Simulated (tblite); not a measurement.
# Sb31H15: geometry relaxation (part 1 of 2)

Sb31H15, computed with GFN1-xTB geometry optimisation, gas phase (tblite 0.8.0).

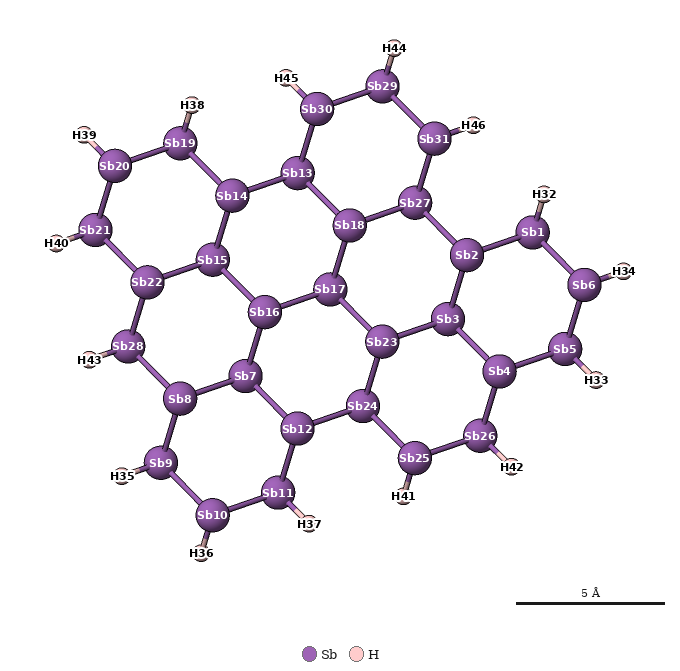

The structure as given in the input (ball-and-stick view, seen at a tilt; atoms are numbered from 1 in the order of the input). Sticks mark near contacts. Bond lengths as drawn: H–Sb 1.71 to 1.72 Å and Sb–Sb 2.88 to 2.90 Å.

### Input
```
{"job": {"kind": "relax", "xc": "GFN1-xTB", "basis": "xTB"}, "charge": 0, "multiplicity": 1}
Sb     6.526700    -3.560800    -0.818900
Sb     4.463800    -2.370100     0.825800
Sb     2.417400    -3.561300    -0.816300
Sb     2.411500    -5.927300     0.826500
Sb     4.466000    -7.119200    -0.813900
Sb     6.518500    -5.932200     0.830100
Sb    -3.752100     0.001700    -0.820600
Sb    -5.803600     1.189000     0.834200
Sb    -7.859100    -0.002100    -0.817700
Sb    -7.864600    -2.373500     0.834300
Sb    -5.809100    -3.560200    -0.819400
Sb    -3.754700    -2.374700     0.832700
Sb     2.408800     3.559700    -0.812300
Sb     0.359600     4.744800     0.830000
Sb    -1.699600     3.564100    -0.817100
Sb    -1.699300     1.186900     0.839000
Sb     0.357800     0.001900    -0.816400
Sb     2.411100     1.182900     0.831700
Sb     0.356800     7.119800    -0.814800
Sb    -1.694600     8.305300     0.835400
Sb    -3.754500     7.121800    -0.815800
Sb    -3.753100     4.746900     0.832500
Sb     0.360800    -2.368100     0.839300
Sb    -1.701600    -3.563300    -0.818800
Sb    -1.696900    -5.929100     0.833600
Sb     0.351300    -7.118900    -0.814800
Sb     4.467700     0.002300    -0.818000
Sb    -5.807600     3.559600    -0.816100
Sb     6.522400     3.559400    -0.819300
Sb     4.468100     4.745800     0.836100
Sb     6.525400     1.186900     0.831600
H      7.742800    -2.851700     0.164900
H      4.466000    -8.530000     0.162800
H      7.746800    -6.639100    -0.145600
H     -9.083600     0.707900     0.161400
H     -9.084300    -3.076500    -0.152200
H     -5.807800    -4.971000     0.160600
H      1.581200     7.826600     0.162100
H     -1.696300     9.712600    -0.149400
H     -4.980000     7.827500     0.165900
H     -2.920500    -6.640100    -0.145500
H      0.363300    -8.535700     0.168400
H     -7.025100     4.266100     0.161100
H      7.747300     4.264600     0.162900
H      4.463300     6.159200    -0.146900
H      7.742800     0.481900    -0.152700
```

The first line tells a small driver script what to run in tblite; the rest is the geometry in Å.

Launched with:
```bash
OMP_NUM_THREADS=4 python <driver script> task.json out
```

### Output
```
step      E/eV     max force
  0   -2363.37387    1.907
  1   -2364.56849    1.453
  2   -2366.01275    0.314
  3   -2366.05279    0.180
  4   -2366.06414    0.150
  5   -2366.13013    0.285
  6   -2366.15909    0.316
  7   -2366.23730    0.304
  8   -2366.29118    0.221
  9   -2366.31890    0.132
 10   -2366.32543    0.111
 11   -2366.33403    0.120
 12   -2366.35269    0.178
 13   -2366.38449    0.221
 14   -2366.42219    0.290
 15   -2366.44780    0.254
 16   -2366.45861    0.151
 17   -2366.46337    0.101
 18   -2366.46693    0.094
 19   -2366.47015    0.101
 20   -2366.47400    0.135
 21   -2366.48001    0.150
 22   -2366.48870    0.132
 23   -2366.49636    0.084
 24   -2366.49936    0.052
 25   -2366.50003    0.033
 26   -2366.50028    0.032
 27   -2366.50068    0.038
 28   -2366.50135    0.055
 29   -2366.50238    0.069
 30   -2366.50377    0.070
 31   -2366.50527    0.059
 32   -2366.50637    0.035
 33   -2366.50693    0.033
 34   -2366.50722    0.031
 35   -2366.50756    0.030
 36   -2366.50819    0.042
 37   -2366.50928    0.059
 38   -2366.51077    0.065
 39   -2366.51210    0.052
 40   -2366.51280    0.029
 41   -2366.51306    0.021
 42   -2366.51321    0.021
 43   -2366.51338    0.023
 44   -2366.51363    0.026
 45   -2366.51408    0.035
 46   -2366.51494    0.041
 47   -2366.51623    0.046
 48   -2366.51748    0.048
 49   -2366.51817    0.044
 50   -2366.51846    0.036
 51   -2366.51873    0.029
 52   -2366.51915    0.029
 53   -2366.51978    0.049
 54   -2366.52063    0.063
 55   -2366.52157    0.058
 56   -2366.52235    0.036
 57   -2366.52277    0.027
 58   -2366.52295    0.025
 59   -2366.52311    0.028
 60   -2366.52346    0.031
 61   -2366.52413    0.037
 62   -2366.52529    0.047
 63   -2366.52673    0.051
 64   -2366.52779    0.047
 65   -2366.52831    0.031
 66   -2366.52859    0.029
 67   -2366.52886    0.028
 68   -2366.52920    0.038
 69   -2366.52972    0.055
 70   -2366.53059    0.067
 71   -2366.53188    0.067
 72   -2366.53309    0.045
 73   -2366.53372    0.042
 74   -2366.53396    0.045
 75   -2366.53426    0.037
 76   -2366.53479    0.033
 77   -2366.53606    0.047
 78   -2366.53808    0.077
 79   -2366.54142    0.163
 80   -2366.54363    0.146
 81   -2366.54804    0.068
 82   -2366.54899    0.061
 83   -2366.55002    0.082
 84   -2366.55089    0.111
 85   -2366.55267    0.082
 86   -2366.55778    0.074
 87   -2366.56071    0.073
 88   -2366.56399    0.109
 89   -2366.56719    0.145
 90   -2366.57040    0.138
 91   -2366.57474    0.118
 92   -2366.57804    0.110
 93   -2366.58076    0.101
 94   -2366.58279    0.070
 95   -2366.58432    0.069
 96   -2366.58565    0.101
 97   -2366.58767    0.127
 98   -2366.59158    0.202
 99   -2366.59916    0.262
100   -2366.60936    0.293
101   -2366.61775    0.199
102   -2366.62341    0.148
103   -2366.62701    0.107
104   -2366.63022    0.161
105   -2366.63542    0.202
106   -2366.64177    0.189
107   -2366.65213    0.218
108   -2366.66645    0.239
109   -2366.67973    0.181
110   -2366.68677    0.125
111   -2366.68912    0.110
112   -2366.69158    0.078
113   -2366.69407    0.087
114   -2366.69838    0.117
115   -2366.70274    0.152
116   -2366.71310    0.186
117   -2366.72633    0.158
118   -2366.73895    0.139
119   -2366.74650    0.082
120   -2366.74935    0.103
121   -2366.75191    0.094
122   -2366.75595    0.095
123   -2366.76113    0.130
124   -2366.76740    0.157
125   -2366.77487    0.167
126   -2366.78283    0.136
127   -2366.78843    0.127
128   -2366.79061    0.099
129   -2366.79192    0.066
130   -2366.79339    0.070
131   -2366.79602    0.119
132   -2366.79941    0.157
133   -2366.80338    0.156
134   -2366.80720    0.113
135   -2366.81006    0.072
136   -2366.81166    0.044
137   -2366.81256    0.056
138   -2366.81333    0.058
139   -2366.81448    0.058
140   -2366.81640    0.083
141   -2366.81922    0.117
142   -2366.82253    0.121
143   -2366.82542    0.081
144   -2366.82722    0.053
145   -2366.82821    0.044
146   -2366.82898    0.039
147   -2366.82996    0.047
148   -2366.83157    0.071
149   -2366.83427    0.090
150   -2366.83810    0.114
151   -2366.84215    0.109
152   -2366.84510    0.077
153   -2366.84655    0.053
154   -2366.84740    0.047
155   -2366.84829    0.051
156   -2366.84962    0.057
157   -2366.85120    0.079
158   -2366.85385    0.100
159   -2366.85718    0.101
160   -2366.86045    0.079
161   -2366.86256    0.057
162   -2366.86363    0.044
163   -2366.86433    0.044
164   -2366.86506    0.043
165   -2366.86606    0.054
166   -2366.86757    0.068
167   -2366.86973    0.076
168   -2366.87231    0.079
169   -2366.87462    0.063
170   -2366.87610    0.051
171   -2366.87689    0.046
172   -2366.87748    0.046
173   -2366.87810    0.038
174   -2366.87918    0.046
175   -2366.88015    0.060
176   -2366.88157    0.065
177   -2366.88312    0.067
178   -2366.88494    0.069
179   -2366.88663    0.053
180   -2366.88785    0.043
181   -2366.88858    0.038
182   -2366.88914    0.035
183   -2366.88975    0.041
184   -2366.89047    0.045
185   -2366.89137    0.054
186   -2366.89256    0.060
187   -2366.89411    0.071
188   -2366.89580    0.063
189   -2366.89728    0.061
190   -2366.89837    0.057
191   -2366.89929    0.049
192   -2366.90018    0.043
193   -2366.90108    0.049
194   -2366.90200    0.046
195   -2366.90339    0.055
196   -2366.90545    0.075
197   -2366.90828    0.083
198   -2366.91128    0.078
199   -2366.91404    0.082
200   -2366.91636    0.067
201   -2366.91809    0.088
202   -2366.91960    0.089
203   -2366.92099    0.066
204   -2366.92286    0.060
205   -2366.92445    0.069
206   -2366.92747    0.094
207   -2366.93049    0.112
208   -2366.93393    0.097
209   -2366.93728    0.070
210   -2366.93987    0.067
211   -2366.94132    0.058
212   -2366.94241    0.053
213   -2366.94334    0.049
214   -2366.94455    0.054
215   -2366.94682    0.067
216   -2366.94932    0.081
217   -2366.95225    0.091
218   -2366.95487    0.094
219   -2366.95709    0.079
220   -2366.95885    0.077
221   -2366.96057    0.081
222   -2366.96230    0.072
223   -2366.96454    0.071
224   -2366.96694    0.077
225   -2366.96944    0.089
226   -2366.97193    0.084
227   -2366.97417    0.064
228   -2366.97621    0.071
229   -2366.97825    0.088
230   -2366.98042    0.088
231   -2366.98255    0.074
232   -2366.98462    0.072
233   -2366.98675    0.072
234   -2366.98900    0.082
235   -2366.99136    0.075
236   -2366.99352    0.080
237   -2366.99513    0.093
238   -2366.99628    0.062
239   -2366.99753    0.048
240   -2366.99866    0.049
241   -2366.99971    0.055
242   -2367.00156    0.078
243   -2367.00366    0.072
244   -2367.00593    0.079
245   -2367.00796    0.062
246   -2367.00949    0.057
247   -2367.01041    0.042
248   -2367.01112    0.044
249   -2367.01172    0.049
250   -2367.01241    0.045
251   -2367.01331    0.055
252   -2367.01440    0.063
253   -2367.01568    0.068
254   -2367.01718    0.061
255   -2367.01894    0.071
256   -2367.02071    0.074
257   -2367.02213    0.065
258   -2367.02308    0.052
259   -2367.02375    0.049
260   -2367.02432    0.052
261   -2367.02500    0.052
262   -2367.02578    0.046
263   -2367.02678    0.053
264   -2367.02811    0.055
265   -2367.02964    0.054
266   -2367.03110    0.058
267   -2367.03226    0.046
268   -2367.03313    0.039
269   -2367.03385    0.036
270   -2367.03451    0.047
271   -2367.03516    0.047
272   -2367.03587    0.051
273   -2367.03672    0.051
274   -2367.03768    0.047
275   -2367.03859    0.049
276   -2367.03948    0.050
277   -2367.04046    0.054
278   -2367.04160    0.053
279   -2367.04278    0.053
280   -2367.04392    0.058
281   -2367.04496    0.048
282   -2367.04603    0.053
283   -2367.04703    0.058
284   -2367.04805    0.052
285   -2367.04902    0.054
286   -2367.05033    0.067
287   -2367.05179    0.067
288   -2367.05345    0.063
289   -2367.05489    0.071
290   -2367.05617    0.068
291   -2367.05725    0.069
292   -2367.05847    0.065
293   -2367.05973    0.048
294   -2367.06077    0.048
295   -2367.06158    0.046
296   -2367.06274    0.055
297   -2367.06379    0.060
298   -2367.06490    0.059
299   -2367.06610    0.060
300   -2367.06752    0.058
301   -2367.06904    0.067
302   -2367.07051    0.082
303   -2367.07192    0.081
304   -2367.07331    0.065
305   -2367.07472    0.069
306   -2367.07604    0.066
307   -2367.07709    0.043
308   -2367.07790    0.041
309   -2367.07860    0.053
310   -2367.07932    0.053
311   -2367.08012    0.054
312   -2367.08103    0.044
313   -2367.08184    0.042
314   -2367.08266    0.044
315   -2367.08333    0.042
316   -2367.08387    0.032
317   -2367.08435    0.032
318   -2367.08481    0.030
319   -2367.08525    0.032
320   -2367.08567    0.032
321   -2367.08613    0.034
322   -2367.08667    0.046
323   -2367.08724    0.046
324   -2367.08776    0.037
325   -2367.08818    0.033
326   -2367.08852    0.031
327   -2367.08880    0.024
328   -2367.08906    0.027
329   -2367.08929    0.026
330   -2367.08951    0.027
331   -2367.08973    0.024
332   -2367.08996    0.029
333   -2367.09021    0.028
334   -2367.09047    0.025
335   -2367.09072    0.025
336   -2367.09094    0.023
337   -2367.09115    0.021
338   -2367.09137    0.024
339   -2367.09160    0.030
340   -2367.09182    0.028
341   -2367.09200    0.020
```

### Trajectory as extended XYZ (Å, eV, eV/Å), 5 of the 24 frames kept, from step=0 to step=341
```
46
Properties=species:S:1:pos:R:3:forces:R:3 step=0 energy=-2363.37387
Sb    6.5267   -3.5608   -0.8189   -0.6290  -0.3420   1.4490
Sb    4.4638   -2.3701    0.8258    0.0960  -0.0200  -1.8150
Sb    2.4174   -3.5613   -0.8163   -0.0780   0.0640   1.7890
Sb    2.4115   -5.9273    0.8265   -0.0210  -0.0650  -1.8050
Sb    4.4660   -7.1192   -0.8139    0.0070   0.7050   1.3840
Sb    6.5185   -5.9322    0.8301   -0.5850   0.3610  -1.4670
Sb   -3.7521    0.0017   -0.8206    0.0260  -0.0010   1.8680
Sb   -5.8036    1.1890    0.8342   -0.0390  -0.0010  -1.8900
Sb   -7.8591   -0.0021   -0.8177    0.5960  -0.3420   1.4870
Sb   -7.8646   -2.3735    0.8343    0.6360   0.3530  -1.5170
Sb   -5.8091   -3.5602   -0.8194   -0.0170   0.7120   1.4700
Sb   -3.7547   -2.3747    0.8327   -0.0200  -0.0140  -1.8770
Sb    2.4088    3.5597   -0.8123    0.0610   0.0170   1.8230
Sb    0.3596    4.7448    0.8300   -0.0200   0.0550  -1.8060
Sb   -1.6996    3.5641   -0.8171    0.0070  -0.0580   1.8380
Sb   -1.6993    1.1869    0.8390   -0.0090   0.0210  -1.8870
Sb    0.3578    0.0019   -0.8164   -0.0160  -0.0100   1.8360
Sb    2.4111    1.1829    0.8317    0.0000   0.0120  -1.8110
Sb    0.3568    7.1198   -0.8148   -0.5970  -0.3400   1.4360
Sb   -1.6946    8.3053    0.8354   -0.0270  -0.7270  -1.4940
Sb   -3.7545    7.1218   -0.8158    0.6100  -0.3320   1.4840
Sb   -3.7531    4.7469    0.8325   -0.0350   0.0250  -1.8680
Sb    0.3608   -2.3681    0.8393    0.0010  -0.0460  -1.9070
Sb   -1.7016   -3.5633   -0.8188    0.0310   0.0140   1.8870
Sb   -1.6969   -5.9291    0.8336    0.5710   0.2980  -1.4660
Sb    0.3513   -7.1189   -0.8148    0.0090   0.6420   1.4850
Sb    4.4677    0.0023   -0.8180    0.0420   0.0090   1.8330
Sb   -5.8076    3.5596   -0.8161    0.6080  -0.3440   1.4090
Sb    6.5224    3.5594   -0.8193   -0.6200  -0.3490   1.5230
Sb    4.4681    4.7458    0.8361    0.0060  -0.6790  -1.4920
Sb    6.5254    1.1869    0.8316   -0.6200   0.3610  -1.4540
H     7.7428   -2.8517    0.1649   -0.1350  -0.1030  -0.1380
H     4.4660   -8.5300    0.1628    0.0120   0.1530  -0.1240
H     7.7468   -6.6391   -0.1456   -0.1480   0.0790   0.1530
H    -9.0836    0.7079    0.1614    0.1590  -0.1100  -0.1640
H    -9.0843   -3.0765   -0.1522    0.1250   0.0710   0.1540
H    -5.8078   -4.9710    0.1606   -0.0170   0.1700  -0.1430
H     1.5812    7.8266    0.1621   -0.1630  -0.0770  -0.1430
H    -1.6963    9.7126   -0.1494    0.0040  -0.1320   0.1460
H    -4.9800    7.8275    0.1659    0.1810  -0.0860  -0.1630
H    -2.9205   -6.6401   -0.1455    0.1580   0.0970   0.1710
H     0.3633   -8.5357    0.1684   -0.0030   0.2180  -0.1920
H    -7.0251    4.2661    0.1611    0.1100  -0.0670  -0.1400
H     7.7473    4.2646    0.1629   -0.1480  -0.0840  -0.1650
H     4.4633    6.1592   -0.1469    0.0190  -0.2050   0.1660
H     7.7428    0.4819   -0.1527   -0.1320   0.0960   0.1380
```

The GFN1-xTB geometry optimisation behind this (46 atoms in its input) took 1.8 min of wall time on 4 threads of Arm Neoverse N1, with a peak memory of 0.17 GiB. The host was shared with other jobs, which can slow a run.
